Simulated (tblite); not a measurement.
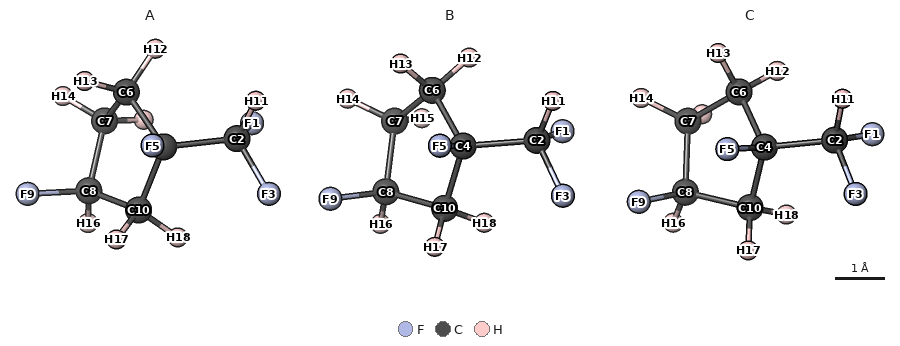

3 geometries from one relaxation of C6H8F4, in shuffled order. A ball-and-stick model, seen at a tilt.

Computed with tblite 0.8.0, GFN2-xTB geometry optimisation, gas phase. 

Q: Put them in the order of the run, from the start to the converged end.

A: C, B, A. They are steps 0, 70, 101, at +0.190 eV, +0.057 eV relative to the last. Over 101 geometry steps the energy falls by 0.190 eV. The largest move after the best rigid fit is that of H12, 1.04 Å. Largest moves by element: H 1.04 Å, F 0.84 Å, C 0.42 Å. Among the contacts that change: C2–C4 1.515 → 1.538 Å, C8–C10 1.507 → 1.530 Å, C8–F9 1.362 → 1.381 Å, C2–F3 1.369 → 1.351 Å. Bond angles that change, for instance: C4–C10–C8 102.4° → 106.3°, C7–C6–H12 109.1° → 112.9°, C4–C6–H13 111.4° → 107.5°. Groups turn about C4–C6 by about 50°, C4–C10 by about 45°, C6–C7 by about 40°.

The GFN2-xTB geometry optimisation behind this (18 atoms in its input) took 0.67 s of wall time on one thread of Arm Neoverse V1, with a peak memory of 0.18 GiB. The host was shared with other jobs, which can slow a run.
